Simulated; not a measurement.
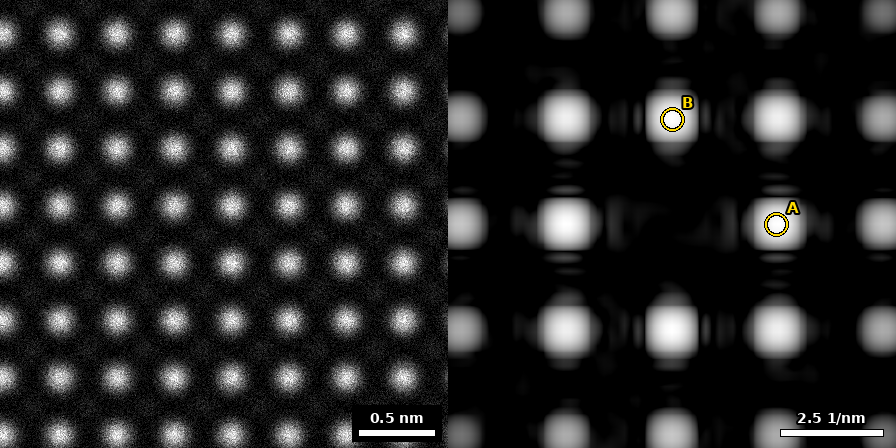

Z-contrast image of AcS (Pm-3m, No. 221) along [001]. The image is simulated as a sum over atoms of Z^1.7, blurred by a 1.30 Å probe (no channelling). The display is stretched by a gamma of 0.8; percentages refer to the linear signal. Shot noise was added. Structure used: the geometry given to an electronic-structure calculation, possibly off equilibrium; the starting structure was generated, so it need not be a known form of this composition.

The right panel is the modulus of the image's Fourier transform on a logarithmic scale.

a = 3.839 Å, b = 3.839 Å, c = 3.839 Å, α = 90.00°, β = 90.00°, γ = 90.00°

> Index the marked spots and give their plane spacings (the zone axis points at the viewer; indices equivalent by symmetry, or all signs reversed, are as good).

A: (-1 0 0), d = 3.84 Å; B: (0 -1 0), d = 3.84 Å. A and B enclose 90°, and every spot obeys the zone law hu + kv + lw = 0 for [001].

Timing: the PBE single point behind this (2 atoms in its input) needed 2.5 s of wall time on 2 threads of Arm Neoverse N1, with a peak memory of 0.41 GiB. The host was shared with other jobs. The program was a development build.
